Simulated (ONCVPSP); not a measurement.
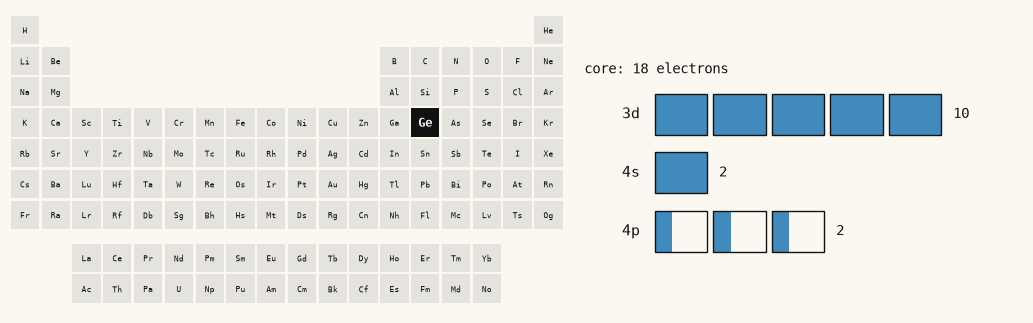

**Figure 1.** Left, the place of germanium in the periodic table; right, the valence shells of the reference configuration: a box for each of the 2l + 1 orbitals, shaded by the share of the shell that is filled, with the electron count at the right.

Pseudopotential generation, with input and output: Ge

Germanium (Ge, Z = 32), core [Ar], reference valence 3d10 4s2 4p2, valence charge 14. Level asked for: ONCV potential, PBE, scalar-relativistic, made with ONCVPSP 4.0.1.

### Input file
```
# ATOM AND REFERENCE CONFIGURATION
# atsym  z   nc   nv     iexc    psfile
  Ge 32.00    5    3        4      upf
#
#   n    l    f
    1    0    2.00
    2    0    2.00
    2    1    6.00
    3    0    2.00
    3    1    6.00
    3    2   10.00
    4    0    2.00
    4    1    2.00
#
# PSEUDOPOTENTIAL AND OPTIMIZATION
# lmax
    2
#
#   l,   rc,      ep,       ncon, nbas, qcut
    0    1.30    0.00    4    7    6.10
    1    2.20    0.00    4    8    4.10
    2    0.75    0.00    4    9   21.60
#
# LOCAL POTENTIAL
# lloc, lpopt,  rc(5),   dvloc0
    4    5    0.70   -1.00
#
# VANDERBILT-KLEINMAN-BYLANDER PROJECTORs
# l, nproj, debl
    0    2    1.90
    1    1    2.50
    2    2    2.50
#
# MODEL CORE CHARGE
# icmod, fcfact, rcfact
    0    0.00    0.00
#
# LOG DERIVATIVE ANALYSIS
# epsh1, epsh2, depsh
   -3.00    5.00    0.02
#
# OUTPUT GRID
# rlmax, drl
    6.00    0.01
#
# TEST CONFIGURATIONS
# ncnf
    4
# nvcnf
#   n    l    f
    3
    3    2   10.00
    4    0    2.00
    4    1    1.00
#
    3
    3    2   10.00
    4    0    2.00
    4    1    0.00
#
    3
    3    2   10.00
    4    0    1.00
    4    1    0.00
#
    3
    3    2   10.00
    4    0    0.00
    4    1    4.00
#
```

Command:
```bash
oncvpsp.x < Ge.dat > Ge.out
```

### Log (extracts)
```
ONCVPSP  (Optimized Norm-Conservinng Vanderbilt PSeudopotential)
scalar-relativistic version 4.0.1

#   n    l    f        energy (Ha)
    1    0    2.00    -4.0281571E+02
    2    0    2.00    -5.0412488E+01
    2    1    6.00    -4.4051811E+01
    3    0    2.00    -6.1919266E+00
    3    1    6.00    -4.2489733E+00
    3    2   10.00    -1.0771536E+00
    4    0    2.00    -4.3112376E-01
    4    1    2.00    -1.4315416E-01

Reference configufation results
  iterations    25
  all-electron total energy (Ha)   -2.09883316D+03

Begin loop to  construct optimized pseudo wave functions
and semi-local pseudopoentials for all angular momenta

   Wellstate for l =  0  n =  5
     eigenvalue =   1.4689
     asymptotic potential =   1.9689
     half-point radius =  2.7089

Calculating optimized projector #   1

 for l=   0

    Fraction of norm inside rc  0.126399
    Optimizing pswf for qcut=   6.12 a_B^-1,  ecut=  18.70 Ha

optimize: ERROR ps0norm > uunorm, code will stop
```

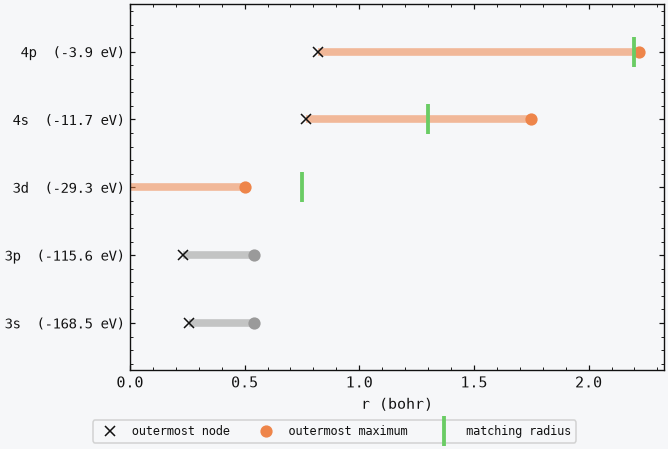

**Figure 2.** Outer shells of the all-electron reference atom: each bar runs from the outermost node (or the nucleus) to the outermost maximum of u(r); the tick is the radius chosen for the pseudo-wave. Shells without a tick have no pseudo-wave of their own. Levels, nodes and maxima are from ld1.x, scalar-relativistic.

- Radii against the shells: 3d: 0.75 bohr, outside the maximum; 4s: 1.30 bohr, between node and maximum; 4p: 2.20 bohr, between node and maximum.

### What the run reported

- outcome: ended with an error
- hardware: 1 CPU thread, shared host

### What went wrong

The generator stopped with the message “optimize: ERROR ps0norm > uunorm, code will stop”. In words: the continuity conditions at rc already need more norm inside rc than the all-electron wave has, so norm conservation cannot be met. It was at work on the s channel when it stopped.

Time and hardware: the ONCVPSP run behind this lasted 0.24 s of wall time on one thread (processor not recorded).
